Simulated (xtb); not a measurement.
**Run report: C₂H₃ClNSi, geometry relaxation (part 1 of 4)**

System: C₂H₃ClNSi, multiplicity 2.
Method: GFN2-xTB (xtb 6.7.1 later snapshot).

The geometry comes from this level: PBE0-D4/def2-TZVP.

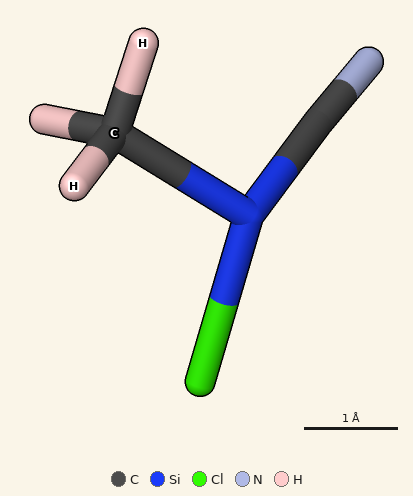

The input geometry (stick view, seen at a tilt). Bond lengths as drawn: Cl–Si 2.05 Å, C–H 1.09 Å, C–N 1.15 Å and C–Si 1.84 to 1.86 Å.

Key numbers

```tsv
quantity	value
outcome	converged
electrons treated	27
total energy	−14.942233 hartree
dispersion energy	−0.005558 hartree
basis functions	35
dipole moment	4.03 D
hardware	1 thread of Arm Neoverse V2, 24 GiB of memory available, shared host
peak memory	0.072 GiB
```

Further notes kept with the run: no spin polarisation: high-spin states lie too high.

Input (mol.xyz)
```
8

C     -0.710900    -0.544800     0.782600
Si     0.598800     0.648200     0.225400
Cl     2.483200    -0.092800     0.512800
C      0.405700     0.989300    -1.574400
N      0.241700     1.298400    -2.674300
H     -0.600600    -1.491500     0.246800
H     -0.626000    -0.731800     1.854000
H     -1.699700    -0.132000     0.571400
```

Launched with:
```bash
xtb mol.xyz --opt vtight -u 1 -P 1 | tee out.txt
```

Output
```
* xtb version 6.7.1
   ID    Z sym.   atoms
    1    6 C      1, 4
    2   14 Si     2
    3   17 Cl     3
    4    7 N      5
    5    1 H      6-8

           -------------------------------------------------
          |                Calculation Setup                |
           -------------------------------------------------

          program call               : xtb mol.xyz --opt vtight -u 1 -P 1
          coordinate file            : mol.xyz
          omp threads                :                     1

           -------------------------------------------------
          |                 G F N 2 - x T B                 |
           -------------------------------------------------

      * Hamiltonian:
        H0-scaling (s, p, d)           1.850000    2.230000    2.230000
        zeta-weighting                 0.500000
      * Dispersion:
        s8                             2.700000
        a1                             0.520000
        a2                             5.000000
        s9                             5.000000
      * Repulsion:
        kExp                           1.500000    1.000000
        rExp                           1.000000
      * Coulomb:
        alpha                          2.000000
        third order                    shell-resolved
        anisotropic                    true
        a3                             3.000000
        a5                             4.000000
        cn-shift                       1.200000
        cn-exp                         4.000000
        max-rad                        5.000000

          ...................................................
          :                      SETUP                      :
          :.................................................:
          :  # basis functions                  35          :
          :  # atomic orbitals                  33          :
          :  # shells                           15          :
          :  # electrons                        27          :
          :  max. iterations                   250          :
          :  Hamiltonian                  GFN2-xTB          :
          :  restarted?                      false          :
          :  GBSA solvation                  false          :
          :  PC potential                    false          :
          :  electronic temp.          300.0000000     K    :
          :  accuracy                    1.0000000          :
          :  -> integral cutoff          0.2500000E+02      :
          :  -> integral neglect         0.1000000E-07      :
          :  -> SCF convergence          0.1000000E-05 Eh   :
          :  -> wf. convergence          0.1000000E-03 e    :
          :  Broyden damping             0.4000000          :
          :  net charge                          0          :
          :  unpaired electrons                  1          :
          ...................................................

 iter      E             dE          RMSdq      gap      omega  full diag
   1    -15.0828289 -0.150828E+02  0.682E+00    2.25       0.0  T
   2    -15.0899989 -0.717000E-02  0.436E+00    2.09       1.0  T
   3    -15.0874080  0.259087E-02  0.287E+00    2.05       1.0  T
   4    -15.1233193 -0.359113E-01  0.920E-01    1.92       1.0  T
   5    -15.1251417 -0.182241E-02  0.405E-01    2.04       1.0  T
   6    -15.1253181 -0.176361E-03  0.309E-01    1.97       1.0  T
   7    -15.1254771 -0.159009E-03  0.159E-01    1.99       1.0  T
   8    -15.1255353 -0.581669E-04  0.103E-01    1.98       1.0  T
   9    -15.1255625 -0.272466E-04  0.681E-02    1.99       1.0  T
  10    -15.1255654 -0.288653E-05  0.580E-02    1.99       1.0  T
  11    -15.1255731 -0.775994E-05  0.264E-02    1.98       1.3  T
  12    -15.1255754 -0.222296E-05  0.526E-03    1.99       6.7  T
  13    -15.1255754 -0.184762E-07  0.244E-03    1.99      14.5  T
  14    -15.1255754 -0.130509E-07  0.107E-03    1.99      33.1  T
  15    -15.1255754 -0.804274E-09  0.797E-04    1.99      44.4  T
  16    -15.1255754 -0.130985E-08  0.456E-04    1.99      77.6  T

   *** convergence criteria satisfied after 16 iterations ***

         #    Occupation            Energy/Eh            Energy/eV
      -------------------------------------------------------------
         1        2.0000           -1.0676956             -29.0535
       ...           ...                  ...                  ...
         8        2.0000           -0.4856558             -13.2154
         9        2.0000           -0.4837864             -13.1645
        10        2.0000           -0.4586390             -12.4802
        11        2.0000           -0.4499664             -12.2442
        12        2.0000           -0.4453869             -12.1196
        13        2.0000           -0.4150901             -11.2952
        14        1.0000           -0.3269405              -8.8965 (HOMO)
        15                         -0.2538331              -6.9072 (LUMO)
        16                         -0.2420443              -6.5864
        17                         -0.1646518              -4.4804
        18                         -0.1535722              -4.1789
        19                         -0.1036554              -2.8206
       ...                                ...                  ...
        33                          1.0422981              28.3624
      -------------------------------------------------------------
                  HL-Gap            0.0731074 Eh            1.9894 eV
             Fermi-level           -0.3307011 Eh           -8.9988 eV

 SCC (total)                   0 d,  0 h,  0 min,  0.005 sec
 SCC setup                      ...        0 min,  0.000 sec (  1.101%)
 Dispersion                     ...        0 min,  0.000 sec (  0.638%)
 classical contributions        ...        0 min,  0.000 sec (  0.094%)
 integral evaluation            ...        0 min,  0.001 sec ( 11.794%)
 iterations                     ...        0 min,  0.003 sec ( 65.891%)
 molecular gradient             ...        0 min,  0.001 sec ( 18.964%)
 printout                       ...        0 min,  0.000 sec (  1.312%)

         :::::::::::::::::::::::::::::::::::::::::::::::::::::
         ::                     SUMMARY                     ::
         :::::::::::::::::::::::::::::::::::::::::::::::::::::
         :: total energy             -14.940533009528 Eh    ::
         :: gradient norm              0.030282235449 Eh/a0 ::
         :: HOMO-LUMO gap              1.989353440966 eV    ::
         ::.................................................::
         :: SCC energy               -15.125569248466 Eh    ::
         :: -> isotropic ES            0.022541954934 Eh    ::
         :: -> anisotropic ES         -0.002097407543 Eh    ::
         :: -> anisotropic XC          0.016750329227 Eh    ::
         :: -> dispersion             -0.005646227878 Eh    ::
         :: repulsion energy           0.185036238939 Eh    ::
         :: add. restraining           0.000000000000 Eh    ::
         :: total charge              -0.000000000000 e     ::
         :::::::::::::::::::::::::::::::::::::::::::::::::::::

      -----------------------------------------------------------
     |                   =====================                   |
     |                        A N C O P T                        |
     |                   =====================                   |
     |               Approximate Normal Coordinate               |
     |                Rational Function Optimizer                |
      -----------------------------------------------------------

          ...................................................
          :                      SETUP                      :
          :.................................................:
          :   optimization level         verytight          :
          :   max. optcycles                   200          :
          :   ANC micro-cycles                  20          :
          :   degrees of freedom                18          :
          :.................................................:
          :   RF solver                   davidson          :
          :   write xtbopt.log                true          :
          :   linear?                        false          :
          :   energy convergence         0.1000000E-06 Eh   :
          :   grad. convergence          0.2000000E-03 Eh/α :
          :   maximum RF displ.          1.0000000          :
          :   Hlow (freq-cutoff)         0.1000000E-01      :
          :   Hmax (freq-cutoff)         5.0000000          :
          :   S6 in model hess.         20.0000000          :
          ...................................................

generating ANC from exact Hessian ...
Using Lindh-Hessian (1995)
 Shifting diagonal of input Hessian by    9.7071327928293892E-003
 Lowest  eigenvalues of input Hessian
    0.000000    0.000000    0.000000    0.000000    0.000000    0.000000
    0.010000    0.013418    0.016354    0.017272    0.023535    0.054664
    0.056759    0.112171    0.127091    0.127533    0.218953    0.314591
 Highest eigenvalues
    0.420806    0.523710    0.967903    1.076873    1.086659    2.348129

........................................................................
.............................. CYCLE    1 ..............................
........................................................................

 iter      E             dE          RMSdq      gap      omega  full diag
   1    -15.1255754 -0.151256E+02  0.803E-05    1.99       0.0  T
   2    -15.1255754 -0.668976E-11  0.448E-05    1.99     788.6  T
   3    -15.1255754 -0.772715E-11  0.315E-05    1.99    1122.0  T
     SCC iter.                  ...        0 min,  0.001 sec
     gradient                   ...        0 min,  0.001 sec
 * total energy  :   -14.9405330 Eh     change       -0.8744188E-09 Eh
   gradient norm :     0.0302817 Eh/α   predicted     0.0000000E+00 (-100.00%)
   displ. norm   :     0.2410417 α      lambda       -0.2635208E-02
   maximum displ.:     0.1493706 α      in ANC's #4, #3, #1, ...

........................................................................
.............................. CYCLE    2 ..............................
........................................................................

 iter      E             dE          RMSdq      gap      omega  full diag
   1    -15.1275539 -0.151276E+02  0.713E-01    1.90       0.0  T
   2    -15.1276071 -0.531885E-04  0.411E-01    1.89       1.0  T
   3    -15.1275668  0.402969E-04  0.133E-01    1.91       1.0  T
   4    -15.1276088 -0.419346E-04  0.680E-02    1.89       1.0  T
   5    -15.1276254 -0.166554E-04  0.354E-02    1.89       1.0  T
   6    -15.1276266 -0.114583E-05  0.232E-02    1.89       1.5  T
   7    -15.1276282 -0.166775E-05  0.137E-02    1.89       2.6  T
   8    -15.1276285 -0.228107E-06  0.116E-02    1.89       3.0  T
   9    -15.1276289 -0.459450E-06  0.484E-03    1.89       7.3  T
  10    -15.1276290 -0.363429E-07  0.185E-03    1.89      19.1  T
  11    -15.1276290 -0.560964E-08  0.118E-03    1.89      30.0  T
  12    -15.1276290 -0.401276E-08  0.439E-04    1.89      80.6  T
  13    -15.1276290 -0.330724E-09  0.174E-04    1.89     203.2  T
     SCC iter.                  ...        0 min,  0.002 sec
     gradient                   ...        0 min,  0.001 sec
 * total energy  :   -14.9419347 Eh     change       -0.1401735E-02 Eh
   gradient norm :     0.0071269 Eh/α   predicted    -0.1394159E-02 (  -0.54%)
   displ. norm   :     0.1113051 α      lambda       -0.3073793E-03
   maximum displ.:     0.0830850 α      in ANC's #5, #4, #1, ...

........................................................................
.............................. CYCLE    3 ..............................
........................................................................

 iter      E             dE          RMSdq      gap      omega  full diag
   1    -15.1280944 -0.151281E+02  0.381E-01    1.85       0.0  T
   2    -15.1281070 -0.126418E-04  0.235E-01    1.85       1.0  T
   3    -15.1281059  0.115625E-05  0.518E-02    1.85       1.0  T
   4    -15.1281112 -0.539470E-05  0.311E-02    1.84       1.1  T
   5    -15.1281124 -0.117226E-05  0.114E-02    1.85       3.1  T
   6    -15.1281128 -0.392913E-06  0.707E-03    1.85       5.0  T
   7    -15.1281130 -0.197997E-06  0.385E-03    1.85       9.2  T
   8    -15.1281130 -0.275737E-07  0.291E-03    1.85      12.1  T
   9    -15.1281131 -0.207019E-07  0.210E-03    1.85      16.9  T
  10    -15.1281131 -0.146965E-07  0.967E-04    1.85      36.6  T
  11    -15.1281131 -0.124335E-08  0.488E-04    1.85      72.4  T
     SCC iter.                  ...        0 min,  0.002 sec
     gradient                   ...        0 min,  0.001 sec
 * total energy  :   -14.9420264 Eh     change       -0.9170065E-04 Eh
   gradient norm :     0.0054756 Eh/α   predicted    -0.1555939E-03 (  69.68%)
   displ. norm   :     0.0951401 α      lambda       -0.1914143E-03
   maximum displ.:     0.0801746 α      in ANC's #1, #4, #7, ...

........................................................................
.............................. CYCLE    4 ..............................
........................................................................

 iter      E             dE          RMSdq      gap      omega  full diag
   1    -15.1268438 -0.151268E+02  0.334E-01    1.83       0.0  T
   2    -15.1268600 -0.161991E-04  0.190E-01    1.85       1.0  T
   3    -15.1268517  0.825608E-05  0.516E-02    1.83       1.0  T
   4    -15.1268655 -0.137912E-04  0.214E-02    1.84       1.6  T
   5    -15.1268658 -0.300536E-06  0.107E-02    1.84       3.3  T
   6    -15.1268657  0.786862E-07  0.855E-03    1.84       4.1  T
   7    -15.1268660 -0.299136E-06  0.125E-03    1.84      28.2  T
   8    -15.1268660 -0.732310E-09  0.713E-04    1.84      49.6  T
   9    -15.1268660 -0.255932E-09  0.328E-04    1.84     107.7  T
     SCC iter.                  ...        0 min,  0.002 sec
     gradient                   ...        0 min,  0.001 sec
 * total energy  :   -14.9421318 Eh     change       -0.1053652E-03 Eh
   gradient norm :     0.0042087 Eh/α   predicted    -0.9657523E-04 (  -8.34%)
   displ. norm   :     0.0376735 α      lambda       -0.4158345E-04
   maximum displ.:     0.0222023 α      in ANC's #1, #4, #2, ...

........................................................................
.............................. CYCLE    5 ..............................
........................................................................

 iter      E             dE          RMSdq      gap      omega  full diag
   1    -15.1271424 -0.151271E+02  0.879E-02    1.83       0.0  T
   2    -15.1271442 -0.175869E-05  0.504E-02    1.84       1.0  T
   3    -15.1271414  0.280752E-05  0.216E-02    1.83       1.6  T
   4    -15.1271450 -0.362222E-05  0.667E-03    1.84       5.3  T
   5    -15.1271452 -0.181802E-06  0.399E-03    1.84       8.9  T
   6    -15.1271452 -0.294413E-07  0.222E-03    1.84      15.9  T
   7    -15.1271452 -0.544430E-08  0.126E-03    1.84      28.0  T
   8    -15.1271452 -0.315666E-08  0.539E-04    1.84      65.5  T
   9    -15.1271452 -0.676769E-09  0.248E-04    1.84     142.8  T
     SCC iter.                  ...        0 min,  0.002 sec
     gradient                   ...        0 min,  0.001 sec
 * total energy  :   -14.9421647 Eh     change       -0.3284273E-04 Eh
   gradient norm :     0.0029680 Eh/α   predicted    -0.2081984E-04 ( -36.61%)
   displ. norm   :     0.0859994 α      lambda       -0.5934365E-04
   maximum displ.:     0.0450226 α      in ANC's #2, #1, #4, ...

........................................................................
.............................. CYCLE    6 ..............................
........................................................................

 iter      E             dE          RMSdq      gap      omega  full diag
   1    -15.1275557 -0.151276E+02  0.182E-01    1.82       0.0  T
   2    -15.1275619 -0.618315E-05  0.105E-01    1.83       1.0  T
   3    -15.1275495  0.123175E-04  0.464E-02    1.81       1.0  T
   4    -15.1275649 -0.154035E-04  0.150E-02    1.82       2.4  T
   5    -15.1275653 -0.388856E-06  0.106E-02    1.82       3.3  T
   6    -15.1275656 -0.244737E-06  0.379E-03    1.82       9.3  T
   7    -15.1275656 -0.165431E-07  0.154E-03    1.82      23.0  T
   8    -15.1275656 -0.204698E-08  0.828E-04    1.82      42.7  T
   9    -15.1275656 -0.888358E-09  0.389E-04    1.82      90.9  T
     SCC iter.                  ...        0 min,  0.002 sec
     gradient                   ...        0 min,  0.001 sec
 * total energy  :   -14.9422012 Eh     change       -0.3656912E-04 Eh
   gradient norm :     0.0019760 Eh/α   predicted    -0.2989082E-04 ( -18.26%)
   displ. norm   :     0.0571542 α      lambda       -0.1182312E-04
   maximum displ.:     0.0422798 α      in ANC's #2, #4, #1, ...

........................................................................
.............................. CYCLE    7 ..............................
........................................................................
```

Cost: the xtb run behind this (8 atoms in its input) needed 0.09 s of wall time on one thread of Arm Neoverse V2. The machine was shared, so the time is rough.
